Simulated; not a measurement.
# LuBe3: one candidate of a structure search, part 3 of 3

Aim: relax a trial structure of LuBe3 and see where it ends.

DFT PBE, scalar-relativistic, plane waves, PAW. The steps go on from the part before.

## 4. Relaxation on the finer mesh

The end of the coarse run is made exact in the group found at a tolerance of 0.06 Å and reduced to its primitive cell.

The input, input.yaml:

```yaml
crystal:
  lattice:
    - [2.7489658794, 0.0, 0.0]
    - [-1.3744829397, 2.3806742857, 0.0]
    - [0.0, 0.0, 9.2036619953]
  atoms:
    - { symbol: Lu, position: [0.3333333333, 0.6666666667, 0.0] }
    - { symbol: Be, position: [0.6666666667, 0.3333333333, 0.2609730958] }
    - { symbol: Be, position: [0.6666666667, 0.3333333333, 0.7390269042] }
    - { symbol: Be, position: [0.6666666667, 0.3333333333, 0.5] }
basis:
  ecutwfc: 420
kpoints:
  mp_grid: { grid: [18, 18, 6] }
hamiltonian:
  xc: pbe
scf:
  occupations: { method: gaussian, width: 0.1 }
output:
  forces: true
  stress: true
  eigenvalues: true
relax:
  adjacent_minimum: "off"
  f_tol: 0.01
  max_steps: 80
  cell: { stress_tol: 0.05 }
```

On the command line:

```
dft run input.yaml --threads 1 --pin off --max-ram 2560MiB --backend cpu --events-out ev --progress --plain --runs-dir out
```

Standard output:

```text
Warning: RAYON_NUM_THREADS=1 ignored (pool sized by the plan → 1); use --threads N
Engine: dft, aarch64-unknown-linux-gnu
Pseudopotentials: kind: paw
Pseudopotential: Lu, paw, valence charge 25, recommended cutoff 420 eV (normal), Lu.paw
Pseudopotential: Be, paw, valence charge 2, recommended cutoff 420 eV (normal), Be.paw
Functional definition: PBE
  parameter kappa = 0.804
  parameter beta = 0.06672455060314922
  exchange = pbe_x(kappa = kappa, mu = beta*pi^2/3)
  correlation = pbe_c(beta = beta)
Crystal: 4 atoms, lattice volume = 60.232 Å³
Basis set: ecut = 420 eV, 1177 PW (Γ), exchange–correlation on 40×40×128 points (8 copies of the dense FFT grid, shifted against one another)
Bands: 20, of which v1, the nominal top of the filled ones, is band 16 counted from 1 (15 counted from 0)
Symmetry: 12 space group operations
Space group: P-6m2 (ITA 187), of the structure as read, at distance tolerance 3.9e-5 Å
k-points: 148 of 1944 (time reversal used)
Non-local potential: Lu, projectors of the file, l = 0: 3, l = 1: 2, l = 2: 2, l = 3: 3
Non-local potential: Be, projectors of the file, l = 0: 2, l = 1: 2, l = 2: 1
PAW form: soft (Blöchl's): semilocal exchange-correlation on the pseudo side does not see the compensation charge
PAW one-centre angular grid: Lu, 590 points (default); XC on 64 Gauss nodes
PAW one-centre angular grid: Be, 110 points (default); XC on 64 Gauss nodes
Initial density: superposition of atomic densities (neutral atoms: chi_scale 0, normalization atom), corrected by the library's trained network
Initial wavefunctions: pseudopotential atomic-orbital guess
Functional: x = pbe(κ = 0.804, μ = 0.2195149727645171), c = pbe(β = 0.06672455060314922)
SCF iter   1: F=—  HF=-15006.528501 eV  |F-HF|=—  |Δ(HF+E_count)|=         —  Δρ=4.28e-3  dr2=7.29e-2  ethr=1.77e-3  ⟨swp⟩=6.4  Hψ=17825  notcnv=0
preconditioner: auto → none  [metal: Δε(μ)=0.007 eV  Ē_g=6.140 eV  σ=0.100 eV  W_gap=0.04  n_scr=6 (ndim 8)  ℏωp=22.9 eV  f_vac=0.000  D(μ)=2.34/eV (n_scr^D=12)  sad-step TF]
SCF iter   2: F=—  HF=-15006.523925 eV  |F-HF|=—  |Δ(HF+E_count)|=   4.58e-3  Δρ=3.18e-3  dr2=6.51e-2  ethr=2.35e-4  ⟨swp⟩=2.2  Hψ=6306  notcnv=0  defer=8
SCF iter   3: F=—  HF=-15006.525473 eV  |F-HF|=—  |Δ(HF+E_count)|=   1.55e-3  Δρ=3.81e-3  dr2=9.06e-2  ethr=2.10e-4  ⟨swp⟩=3.1  Hψ=5141  notcnv=0  defer=8
SCF iter   4: F=—  HF=-15006.518872 eV  |F-HF|=—  |Δ(HF+E_count)|=   6.60e-3  Δρ=8.08e-4  dr2=1.20e-3  ethr=2.10e-4  ⟨swp⟩=1.0  Hψ=4135  notcnv=0  defer=8
SCF iter   5: F=—  HF=-15006.518805 eV  |F-HF|=—  |Δ(HF+E_count)|=   6.69e-5  Δρ=5.30e-4  dr2=1.51e-4  ethr=3.88e-6  ⟨swp⟩=2.3  Hψ=5635  notcnv=0  defer=8
SCF iter   6: F=—  HF=-15006.518769 eV  |F-HF|=—  |Δ(HF+E_count)|=   3.55e-5  Δρ=9.64e-5  dr2=2.70e-6  ethr=4.88e-7  ⟨swp⟩=3.3  Hψ=6758  notcnv=0  defer=8
SCF iter   7: F=—  HF=-15006.518762 eV  |F-HF|=—  |Δ(HF+E_count)|=   7.32e-6  Δρ=4.16e-5  dr2=5.14e-7  ethr=8.71e-9  ⟨swp⟩=3.0  Hψ=6490  notcnv=0  defer=8
SCF iter   8: F=-15006.518762 eV  HF=-15006.518762 eV  |F-HF|=1.53e-9  |Δ(HF+E_count)|=   2.75e-8  Δρ=8.78e-6  dr2=1.79e-8  ethr=3.23e-10  ⟨swp⟩=9.4  Hψ=20443  notcnv=0
SCF 1 converged in 8 iterations: F = -15006.518762 eV  dr2 = 1.79e-8
relax step   1: F+E_penalty+E_count = -15006.51876218 eV  Δ(F+E_penalty+E_count) = +0.000e0 eV  max|allowed force component| = 1.240e-1 eV/Å  Δτ_max = 0.0000 Å  P = +0.425 GPa  Ω = 60.232 Å³  (8 SCF iters, dr2 threshold 1.00e-7 eV, accepted)
Crystal: 4 atoms, lattice volume = 61.345 Å³
Basis set: ecut = 420 eV, 1195 PW (Γ), exchange–correlation on 40×40×128 points (8 copies of the dense FFT grid, shifted against one another)
Initial density: handed on by an earlier stage of this run
Initial wavefunctions: those handed on with the density
iter 1 solved again at ethr=6.75e-4 eV; its pass at ethr=3.10e-3 eV (dr2=2.09e-1 eV) is discarded
SCF iter   1: F=—  HF=-15006.537688 eV  |F-HF|=—  |Δ(HF+E_count)|=         —  Δρ=5.32e-3  dr2=2.11e-1  ethr=6.75e-4  ⟨swp⟩=1.5  Hψ=20420  notcnv=0
preconditioner: auto → none  [metal: Δε(μ)=0.017 eV  Ē_g=6.093 eV  σ=0.100 eV  W_gap=0.10  n_scr=6 (ndim 8)  ℏωp=22.7 eV  f_vac=0.000  D(μ)=2.03/eV (n_scr^D=6)]
SCF iter   2: F=—  HF=-15006.536328 eV  |F-HF|=—  |Δ(HF+E_count)|=   1.36e-3  Δρ=4.46e-3  dr2=1.88e-1  ethr=6.75e-4  ⟨swp⟩=3.0  Hψ=5496  notcnv=0
SCF iter   3: F=—  HF=-15006.522681 eV  |F-HF|=—  |Δ(HF+E_count)|=   1.36e-2  Δρ=6.85e-4  dr2=3.94e-4  ethr=6.06e-4  ⟨swp⟩=1.2  Hψ=4135  notcnv=0
SCF iter   4: F=—  HF=-15006.522628 eV  |F-HF|=—  |Δ(HF+E_count)|=   5.25e-5  Δρ=4.57e-4  dr2=2.70e-4  ethr=1.27e-6  ⟨swp⟩=3.1  Hψ=6732  notcnv=0
SCF iter   5: F=—  HF=-15006.522594 eV  |F-HF|=—  |Δ(HF+E_count)|=   3.38e-5  Δρ=1.21e-4  dr2=2.69e-5  ethr=8.70e-7  ⟨swp⟩=2.8  Hψ=5545  notcnv=0
SCF iter   6: F=—  HF=-15006.522594 eV  |F-HF|=—  |Δ(HF+E_count)|=   6.92e-7  Δρ=1.39e-4  dr2=8.84e-6  ethr=8.67e-8  ⟨swp⟩=2.9  Hψ=6353  notcnv=0
SCF iter   7: F=—  HF=-15006.522591 eV  |F-HF|=—  |Δ(HF+E_count)|=   3.04e-6  Δρ=4.54e-5  dr2=1.56e-6  ethr=2.85e-8  ⟨swp⟩=2.9  Hψ=6176  notcnv=0
SCF iter   8: F=-15006.522590 eV  HF=-15006.522590 eV  |F-HF|=7.93e-8  |Δ(HF+E_count)|=   2.16e-7  Δρ=9.43e-6  dr2=5.99e-8  ethr=1.29e-9  ⟨swp⟩=9.6  Hψ=21211  notcnv=0
SCF 2 converged in 8 iterations: F = -15006.522590 eV  dr2 = 5.99e-8
relax step   2: F+E_penalty+E_count = -15006.52259032 eV  Δ(F+E_penalty+E_count) = -3.828e-3 eV  max|allowed force component| = 7.477e-2 eV/Å  Δτ_max = 0.0307 Å  P = -0.432 GPa  Ω = 61.345 Å³  energy of the carried Pulay correction = -2.838e-4 eV  (8 SCF iters, dr2 threshold 4.00e-7 eV, accepted)
Crystal: 4 atoms, lattice volume = 61.151 Å³
iter 1 solved again at ethr=1.71e-5 eV; its pass at ethr=3.10e-3 eV (dr2=5.30e-3 eV) is discarded
SCF iter   1: F=—  HF=-15006.526039 eV  |F-HF|=—  |Δ(HF+E_count)|=         —  Δρ=1.22e-3  dr2=5.45e-3  ethr=1.71e-5  ⟨swp⟩=2.2  Hψ=20438  notcnv=0
preconditioner: auto → none  [metal: Δε(μ)=0.008 eV  Ē_g=6.104 eV  σ=0.100 eV  W_gap=0.05  n_scr=6 (ndim 8)  ℏωp=22.8 eV  f_vac=0.000  D(μ)=2.26/eV (n_scr^D=6)]
SCF iter   2: F=—  HF=-15006.525787 eV  |F-HF|=—  |Δ(HF+E_count)|=   2.52e-4  Δρ=8.83e-4  dr2=5.70e-3  ethr=1.71e-5  ⟨swp⟩=2.0  Hψ=3341  notcnv=0
SCF iter   3: F=—  HF=-15006.525397 eV  |F-HF|=—  |Δ(HF+E_count)|=   3.90e-4  Δρ=3.27e-4  dr2=5.77e-5  ethr=1.71e-5  ⟨swp⟩=1.1  Hψ=2984  notcnv=0
SCF iter   4: F=—  HF=-15006.525403 eV  |F-HF|=—  |Δ(HF+E_count)|=   5.82e-6  Δρ=1.17e-4  dr2=2.48e-5  ethr=1.86e-7  ⟨swp⟩=2.3  Hψ=5286  notcnv=0
SCF iter   5: F=—  HF=-15006.525400 eV  |F-HF|=—  |Δ(HF+E_count)|=   3.30e-6  Δρ=3.64e-5  dr2=1.11e-6  ethr=7.99e-8  ⟨swp⟩=2.3  Hψ=5096  notcnv=0
SCF iter   6: F=-15006.525400 eV  HF=-15006.525400 eV  |F-HF|=1.42e-7  |Δ(HF+E_count)|=   9.57e-8  Δρ=1.46e-5  dr2=7.94e-8  ethr=1.29e-9  ⟨swp⟩=9.5  Hψ=21294  notcnv=0
SCF 3 converged in 6 iterations: F = -15006.525400 eV  dr2 = 7.94e-8
relax step   3: F+E_penalty+E_count = -15006.52539952 eV  Δ(F+E_penalty+E_count) = -2.809e-3 eV  max|allowed force component| = 6.424e-4 eV/Å  Δτ_max = 0.0139 Å  P = -0.037 GPa  Ω = 61.151 Å³  energy of the carried Pulay correction = -2.346e-4 eV  (6 SCF iters, dr2 threshold 4.00e-7 eV, accepted)
Crystal: 4 atoms, lattice volume = 61.126 Å³
iter 1 solved again at ethr=1.95e-8 eV; its pass at ethr=3.10e-3 eV (dr2=6.06e-6 eV) is discarded
SCF iter   1: F=—  HF=-15006.525431 eV  |F-HF|=—  |Δ(HF+E_count)|=         —  Δρ=8.27e-5  dr2=6.09e-6  ethr=1.95e-8  ⟨swp⟩=3.3  Hψ=21967  notcnv=0
preconditioner: auto → none  [metal: Δε(μ)=0.011 eV  Ē_g=6.107 eV  σ=0.100 eV  W_gap=0.06  n_scr=6 (ndim 8)  ℏωp=22.8 eV  f_vac=0.000  D(μ)=2.25/eV (n_scr^D=6)]
SCF iter   2: F=—  HF=-15006.525418 eV  |F-HF|=—  |Δ(HF+E_count)|=   1.35e-5  Δρ=4.00e-5  dr2=1.98e-6  ethr=1.95e-8  ⟨swp⟩=2.3  Hψ=5072  notcnv=0
SCF iter   3: F=—  HF=-15006.525418 eV  |F-HF|=—  |Δ(HF+E_count)|=   2.00e-7  Δρ=1.91e-5  dr2=9.09e-7  ethr=6.40e-9  ⟨swp⟩=2.5  Hψ=5432  notcnv=0
iter 4 did not close the SCF: its close was put off for the readings that it lacked (scf_convergence_deferred on its scf_iter line)
SCF iter   4: F=-15006.525417 eV  HF=-15006.525418 eV  |F-HF|=1.33e-8  |Δ(HF+E_count)|=   1.42e-7  Δρ=6.06e-6  dr2=2.62e-8  ethr=2.93e-9  ⟨swp⟩=2.2  Hψ=4762  notcnv=0
iter 5 did not close the SCF: its close was put off for the readings that it lacked (scf_convergence_deferred on its scf_iter line)
SCF iter   5: F=-15006.525418 eV  HF=-15006.525418 eV  |F-HF|=4.20e-9  |Δ(HF+E_count)|=   4.28e-9  Δρ=2.77e-6  dr2=3.79e-9  ethr=8.45e-11  ⟨swp⟩=2.7  Hψ=5824  notcnv=0
SCF iter   6: F=-15006.525418 eV  HF=-15006.525418 eV  |F-HF|=1.42e-10  |Δ(HF+E_count)|=  8.60e-10  Δρ=9.00e-7  dr2=4.61e-10  ethr=1.22e-11  ⟨swp⟩=4.6  Hψ=17754  notcnv=0
SCF 4 converged in 6 iterations: F = -15006.525418 eV  dr2 = 4.61e-10
relax step   4: F+E_penalty+E_count = -15006.52541752 eV  Δ(F+E_penalty+E_count) = -1.799e-5 eV  max|allowed force component| = 7.645e-5 eV/Å  Δτ_max = 0.0000 Å  P = +0.003 GPa  Ω = 61.126 Å³  energy of the carried Pulay correction = -2.283e-4 eV  (6 SCF iters, dr2 threshold 2.87e-8 eV, accepted)
Initial wavefunctions: pseudopotential atomic-orbital guess (no wavefunctions were taken with the density)
iter 1 solved again at ethr=2.62e-8 eV; its pass at ethr=3.10e-3 eV (dr2=8.12e-6 eV) is discarded
SCF iter   1: F=—  HF=-15006.525674 eV  |F-HF|=—  |Δ(HF+E_count)|=         —  Δρ=7.00e-5  dr2=9.31e-8  ethr=2.62e-8  ⟨swp⟩=5.3  Hψ=31463  notcnv=0
preconditioner: auto → none  [metal: Δε(μ)=0.011 eV  Ē_g=6.108 eV  σ=0.100 eV  W_gap=0.06  n_scr=6 (ndim 8)  ℏωp=22.8 eV  f_vac=0.000  D(μ)=2.25/eV (n_scr^D=6)]
SCF iter   2: F=—  HF=-15006.525667 eV  |F-HF|=—  |Δ(HF+E_count)|=   7.08e-6  Δρ=3.66e-5  dr2=9.03e-8  ethr=3.00e-10  ⟨swp⟩=3.2  Hψ=7435  notcnv=0
SCF iter   3: F=—  HF=-15006.525668 eV  |F-HF|=—  |Δ(HF+E_count)|=   1.11e-6  Δρ=2.38e-5  dr2=1.54e-8  ethr=2.91e-10  ⟨swp⟩=3.2  Hψ=6098  notcnv=0
SCF iter   4: F=—  HF=-15006.525669 eV  |F-HF|=—  |Δ(HF+E_count)|=   7.58e-7  Δρ=1.10e-5  dr2=2.20e-9  ethr=4.95e-11  ⟨swp⟩=2.1  Hψ=4778  notcnv=0
SCF iter   5: F=—  HF=-15006.525669 eV  |F-HF|=—  |Δ(HF+E_count)|=   1.87e-7  Δρ=3.21e-6  dr2=1.99e-9  ethr=7.10e-12  ⟨swp⟩=3.3  Hψ=6480  notcnv=0
SCF iter   6: F=-15006.525669 eV  HF=-15006.525669 eV  |F-HF|=6.48e-10  |Δ(HF+E_count)|=   1.62e-8  Δρ=6.41e-7  dr2=2.62e-11  ethr=1.00e-12  ⟨swp⟩=6.6  Hψ=18309  notcnv=0
SCF 5 converged in 6 iterations: F = -15006.525669 eV  dr2 = 2.62e-11
relax step   5: F+E_penalty+E_count = -15006.52566895 eV  Δ(F+E_penalty+E_count) = -2.514e-4 eV  max|allowed force component| = 8.878e-5 eV/Å  Δτ_max = 0.0000 Å  P = +0.005 GPa  Ω = 61.126 Å³  stress off target by 6.48e-3 GPa  SCF on the basis re-selected at this cell (its energy is not comparable with the rows above)  (6 SCF iters)
basis re-selected at this cell: Δ(F+E_penalty+E_count) = -2.514e-4 eV, ΔP = +0.002 GPa vs the last step (what re-selecting the basis moved, of the pressure what is left beyond the Pulay correction that the steps carried, after the strain that the cell walked since its last selection, with what the two solves' SCF thresholds leave and, on support functions, any second-order correction that the steps lacked; it is no measure of the basis error at this ecutwfc). This SCF's stress stands 6.48e-3 GPa from its target on what of the cell is left free (relax.cell.stress_tol is 5.00e-2 GPa) and its largest allowed force component is 8.88e-5 eV/Å (relax.f_tol is 1.00e-2 eV/Å): within both
SCF converged after 6 iterations
Free energy (F): -15006.525669 eV
Harris-Foulkes:  -15006.525669 eV  (|F-HF|=6.48e-10)
Internal energy: -15006.514403 eV  (E = F + TS)
E sigma→0 (E₀):  -15006.520036 eV
Entropy (-TS):   -0.011266 eV (-2.816 meV/atom)
Fermi energy:    8.943137 eV
--- Per-component energies (eV) ---
  E_band       = -75.217959
  E_kinetic    = 477.939895
  E_local      = -12741.947777  (includes V_loc(G=0)·N_el)
  E_nonlocal   = 589.469473
  E_hartree    = 5786.414615
  E_xc         = -275.200688
  E_vxc        = -317.955494  (∫ρ·V_xc dr)
  E_paw        = -7553.757563  (= ΣΔE_a)
  E_vpaw       = 344.446952  (= ΣTr[D̂ρ^β])
  E_aug_tail   = 0.000033  (compensation charges beyond the density's cutoff)
  E_ewald      = -1289.432390
  E_smearing   = -0.011266  (= −TS)
  E_closure    = -0.000000  (closes the sum)
  Σ components = -15006.525669   (vs F -15006.525669, Δ=0.00e0)
--- Forces (eV/Å), atoms counted from 1 ---
  atom   1  Lu     0.00000000     0.00000000     0.00000000
  atom   2  Be    -0.00000000    -0.00000000    -0.00008878
  atom   3  Be     0.00000000    -0.00000000     0.00008878
  atom   4  Be     0.00000000     0.00000000    -0.00000000
  max |Σ_I F_I| component: 5.09e-17 eV/Å
--- Stress (GPa, compression-positive) ---
        0.006479       0.000000       0.000000
        0.000000       0.006479       0.000000
        0.000000       0.000000       0.002748
  P = ⅓ Tr σ = 0.0052 GPa (0.052 kbar)
--- Band table (eV; the first three rows and the last of 148) ---
  k-point 0: bands = ["-46.6086", "-17.3507", "-16.1559", "-16.1559", "1.3018", "3.0177", "3.1730", "4.2603", "4.6123", "4.6313", "4.6313", "4.7805", "4.8007", "4.8007", "6.8606", "7.2452", "12.1854", "12.3383", "12.3383", "16.8791"]
  k-point 1: bands = ["-46.6086", "-17.3507", "-16.1559", "-16.1559", "1.3504", "2.5760", "3.6830", "4.2605", "4.6123", "4.6313", "4.6313", "4.7805", "4.8007", "4.8007", "6.4573", "7.5120", "12.2741", "12.3383", "12.3383", "16.6601"]
  k-point 2: bands = ["-46.6086", "-17.3507", "-16.1559", "-16.1559", "1.4899", "2.1550", "4.2534", "4.3027", "4.6125", "4.6313", "4.6313", "4.7805", "4.8007", "4.8007", "5.8493", "7.7497", "12.3384", "12.3384", "12.4658", "16.2630"]
  k-point 147: bands = ["-46.2680", "-17.9870", "-17.9847", "-16.8002", "4.3984", "4.6062", "4.6290", "4.6531", "4.6533", "4.6809", "4.7800", "7.9221", "8.3500", "8.5650", "8.9300", "9.2252", "9.4444", "9.4609", "10.0072", "10.2379"]
--- Relaxed structure (4 steps of the walk, 4 accepted, 1 SCFs on fresh bases) ---
  F+E_penalty+E_count = -15006.52566895 eV   max|allowed force component| = 8.878e-5 eV/Å   (the final SCF, on the basis selected at the relaxed cell)
  cell:  # Å, volume = 61.1257 Å³
    - [2.7775798991110476, 1.5883971754189231e-18, -2.258136566914772e-19]
    - [-1.3887899495555238, 2.4054547536711857, 1.1290682834573905e-19]
    - [-7.560343275571655e-19, 1.808774697086926e-33, 9.148719475180876]
  atoms:
    - { symbol: Lu, position: [0.33333333333333326, 0.6666666666666665, -9.419492175587197e-20] }
    - { symbol: Be, position: [0.6666666666666665, 0.33333333333333326, 0.26279806896610686] }
    - { symbol: Be, position: [0.6666666666666665, 0.33333333333333326, 0.7372019310338932] }
    - { symbol: Be, position: [0.6666666666666665, 0.33333333333333326, 0.5] }
```

It took 3.7 min on 1 thread of Arm Neoverse N1, shared host; peak memory 0.48 GiB.

Step by step:

```
step  energy from step 1 (eV/cell)  largest force component (eV/Å)  pressure (GPa)  volume (Å³)
   1                        0.0000                          0.1240            0.43        60.23
   2                       -0.0038                          0.0748           -0.43        61.34
   3                       -0.0066                          0.0006           -0.04        61.15
   4                       -0.0067                          0.0001            0.00        61.13
   5                       -0.0069                          0.0001            0.01        61.13
```

Step 1 is the start. Step 5 repeats the geometry before it on a plane-wave basis chosen anew for that cell, so its energy need not be comparable with the rows above.

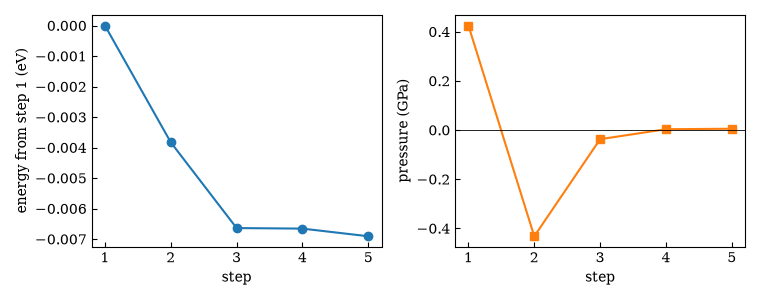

Energy and pressure along the relaxation.

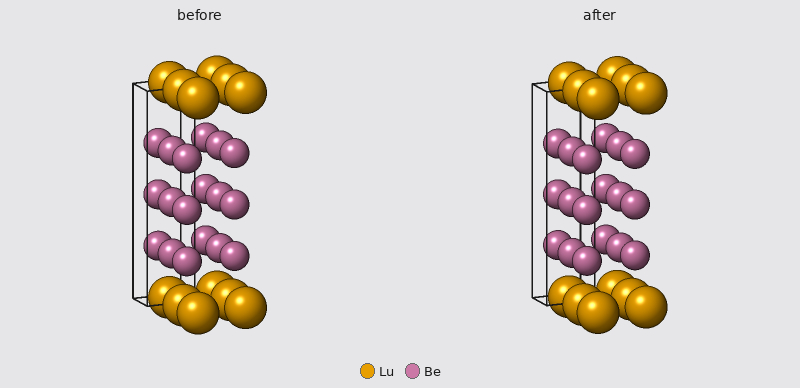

Before and after, at one scale. The change is too small to see at this scale.

|  | before | after | change |
| --- | --- | --- | --- |
| a (Å) | 2.749 | 2.778 | +1.0 % |
| b (Å) | 2.749 | 2.778 | +1.0 % |
| c (Å) | 9.204 | 9.149 | -0.6 % |
| volume (Å³/atom) | 15.06 | 15.28 | +1.5 % |
| shortest distance (Å) | 2.200 | 2.170 | -1.4 % |
| space group (0.01 Å) | P-6m2 | P-6m2 | same |

Forces and stress were held to the start's 12 operations: a distortion of lower symmetry was not tested.

## 5. The same system, input altered

The input, input.yaml:

```yaml
crystal:
  lattice:
    - [2.7775798991, 0.0, 0.0]
    - [-1.3887899496, 2.4054547537, 0.0]
    - [0.0, 0.0, 9.1487194752]
  atoms:
    - { symbol: Lu, position: [0.3333333333, 0.6666666667, 0.0] }
    - { symbol: Be, position: [0.6666666667, 0.3333333333, 0.262798069] }
    - { symbol: Be, position: [0.6666666667, 0.3333333333, 0.737201931] }
    - { symbol: Be, position: [0.6666666667, 0.3333333333, 0.5] }
basis:
  ecutwfc: 420
kpoints:
  mp_grid: { grid: [1, 1, 1] }
hamiltonian:
  xc: pbe
scf:
  occupations: { method: gaussian, width: 0.1 }
  max_iter: 75
output:
  forces: true
  eigenvalues: true
  stress: true
```

On the command line:

```
dft run input.yaml --threads 1 --pin off --max-ram 2560MiB --backend cpu --events-out ev --progress --plain --runs-dir out
```

Standard output (excerpt; [...] marks lines left out):

```text
Warning: RAYON_NUM_THREADS=1 ignored (pool sized by the plan → 1); use --threads N
[...]
[... 4 set-up lines as earlier in the session ...]
[...]
Crystal: 4 atoms, lattice volume = 61.126 Å³
[...]
  atom   4  Be    -0.00000000     0.00000000     0.00000000
[...]
--- Stress (GPa, compression-positive) ---
      -10.748863      -0.000000       0.000000
       -0.000000     -10.748863      -0.000000
        0.000000      -0.000000      50.475652
  P = ⅓ Tr σ = 9.6593 GPa (96.593 kbar)
--- Band table (eV) ---
  k-point 0: bands = ["-46.0529", "-16.9218", "-15.6747", "-15.6747", "1.2700", "2.9418", "3.1847", "4.9596", "5.4003", "5.4003", "5.5031", "5.5048", "5.6700", "5.6700", "6.9963", "7.1343", "12.2177", "12.6532", "12.6532", "16.8767"]
```

Run time: 1.3 s. Hardware: 1 thread of Arm Neoverse N1, shared host; peak memory 0.27 GiB.

## 6. Can this result be trusted?

This run ends as converged. Convergence says nothing about whether the input makes sense.

In the input, kpoints.mp_grid.grid is [1, 1, 1]. The zone is sampled at a single point, which suits only large cells or molecules.

To undo it: set kpoints.mp_grid.grid to [18, 18, 6].

| run | ending | energy change | pressure (GPa) | gap (eV) | force (eV/Å) | cycles | time |
| --- | --- | --- | --- | --- | --- | --- | --- |
| step 4 | converged | 0 | 0.0 | 0.00 | 0.00 | - | 3.7 min |
| altered | converged | -4.08 eV/atom | 9.7 | 0.00 | 1.52 | 15 | 1.3 s |

Changing the k-point mesh moves the energy by -4.08 eV/atom, and the pressure goes from 0.0 to 9.7 GPa and the largest force goes from 0.00 to 1.52 eV/Å. Sampling errors of the energy have no fixed sign.

## 7. Outcome

The summary covers parts 1 to 3. Changes of volume or cell count from the first structure of part 1.

| quantity | value |
| --- | --- |
| symmetry at the end (tolerance 0.05 Å) | space group P-6m2 (No. 187) |
| conventional cell | a = 2.778 Å, b = 2.778 Å, c = 9.149 Å, α = 90.00°, β = 90.00°, γ = 120.00° |
| volume | 15.28 Å³/atom |
| energy over the elements | +1.05 eV/atom |
| gap on the mesh | none (metal) |

**Reading.** The space group P-6m2 (No. 187) is kept, and the volume per atom grows by 23.3 % from the first guess. With a positive formation energy it can't be a ground state. No finished test with a distortion of lower symmetry is shown, so the end may be a saddle point. The runs treat Lu without spin-orbit coupling.
